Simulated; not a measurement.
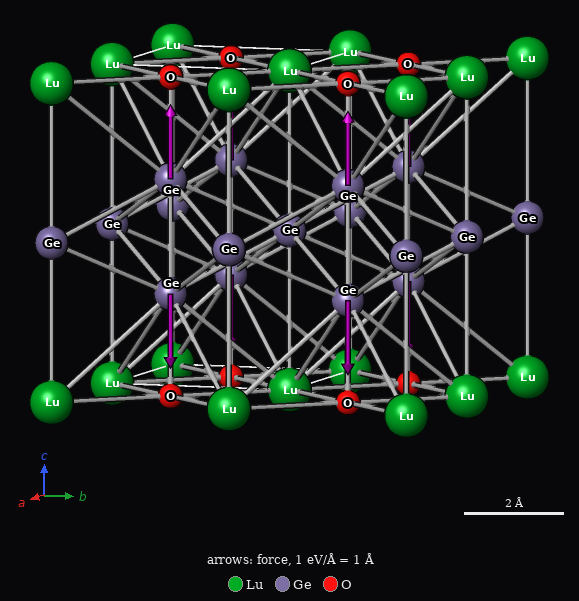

Starting geometry of crystalline LuGe$_{3}$O (a generated structure, set up in P4/mmm) (coarse preliminary run) with the computed forces as purple arrows. The picture is a ball-and-stick view of the cell of the calculation, repeated 2 × 2 × 1 with one cell outlined, seen slightly off an axis.

These are results of DFT PBE, scalar-relativistic, plane waves, PAW, not measurements. (plane-wave cutoff 420 eV; k-point mesh 4 × 4 × 4; occupations gaussian; smearing width 0.1 eV; no spin polarisation; cell and atoms relaxed; force threshold 0.04 eV/Å; at most 70 steps)

### Is this structure relaxed? If not, where do the atoms go?

It isn't relaxed: the largest force vector, on Ge atoms, is 1.55 eV/Å. The atoms end up moving mostly along the starting forces (cosine between the two patterns 1.00). The largest moves relative to the cell, 0.15 Å, are those of Ge atoms. Lu and O stay in place. The drawn cell changes as follows: a = b 3.814 → 3.189 Å (−16.4 %), c 6.531 → 9.069 Å (+38.9 %); the volume changes by −2.9 %. Near-neighbour distances that change, for instance: Ge–Lu 3.265 → 4.534 Å, Ge–Ge 2.343 → 3.556 Å, Ge–O 2.094 → 2.756 Å, Lu–Lu 3.814 → 3.189 Å. Near contacts open: Ge–Ge (2.34 → 3.56 Å). The space group stays P4/mmm (No. 123). The energy falls by 422 meV per atom in 11 accepted moves (15 points after the start). The largest force component goes from 1.5 to 0.00075 eV/Å. Pressure: −1.91 GPa at the start and −0.05 GPa at the end. The line search rejected the trial step at point 6 of the run, counted from 0. At 3 points the geometry stayed and the basis and grid were re-selected for the new cell (energy shift of 38.1 meV per atom at most each time).

Limits of the set-up: the k-point mesh may be coarse for a cell with partly filled bands.

Timing: the PBE cell relaxation behind this (5 atoms in its input) took 1.8 min of wall time on one thread of Arm Neoverse V1, with a peak memory of 0.41 GiB. Launch command: `dft run input.yaml --threads 1 --pin off --max-ram 2560MiB --backend cpu --events-out ev --progress --plain --runs-dir out`. The host was shared, and the program was a development build.
